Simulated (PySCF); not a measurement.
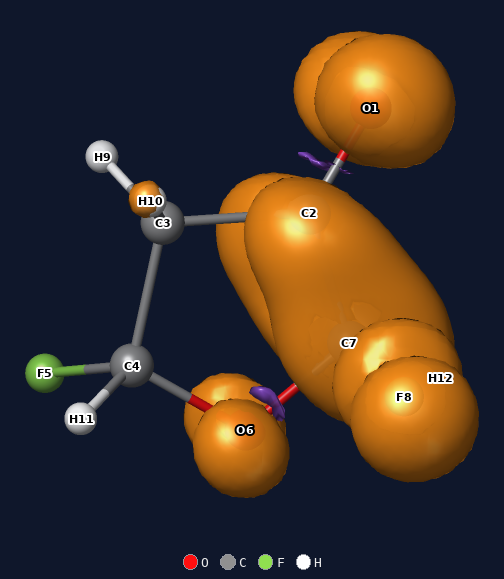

The picture shows: C4H4F2O2 (charge −1, doublet). Isosurfaces of the spin density (α minus β) at +0.015 (orange) and −0.015 e/Å³ (purple), seen at a tilt.

Geometry: GFN2-xTB; at this geometry the atoms fall into two loosely joined parts.

These are results of UKS B3LYP, pcH-1 on C F H O, non-relativistic, mean-field spin-orbit, GIAO in PySCF 2.14.0, density-fitted response routines, not measurements.

| atom | x (Å) | y (Å) | z (Å) |
| --- | --- | --- | --- |
| O | -1.0942 | 0.9798 | 1.9331 |
| C | -0.6446 | 0.4587 | 0.8992 |
| C | 0.8437 | 0.1131 | 0.6716 |
| C | 0.7888 | -0.7339 | -0.5904 |
| F | 1.1378 | -2.0626 | -0.2918 |
| O | -0.4972 | -0.7391 | -1.0837 |
| C | -1.2826 | 0.0704 | -0.2819 |
| F | -1.1013 | 1.7566 | -1.4514 |
| H | 1.2641 | -0.4461 | 1.5075 |
| H | 1.4184 | 1.0258 | 0.5192 |
| H | 1.5030 | -0.4443 | -1.3755 |
| H | -2.3347 | 0.0208 | -0.4821 |

**Describe the spin distribution.**

The unpaired spin (1 electron) lies mostly on C7 (about 0.3), O1 (about 0.2), F8 (about 0.2) and C2 (about 0.2), in electrons by Hirshfeld's partition.

Run time: the PySCF run behind this (12 atoms in its input) took 53 s of wall time on one thread of Arm Neoverse V1, with a peak memory of 0.98 GiB. The host was shared, so the time is rough.
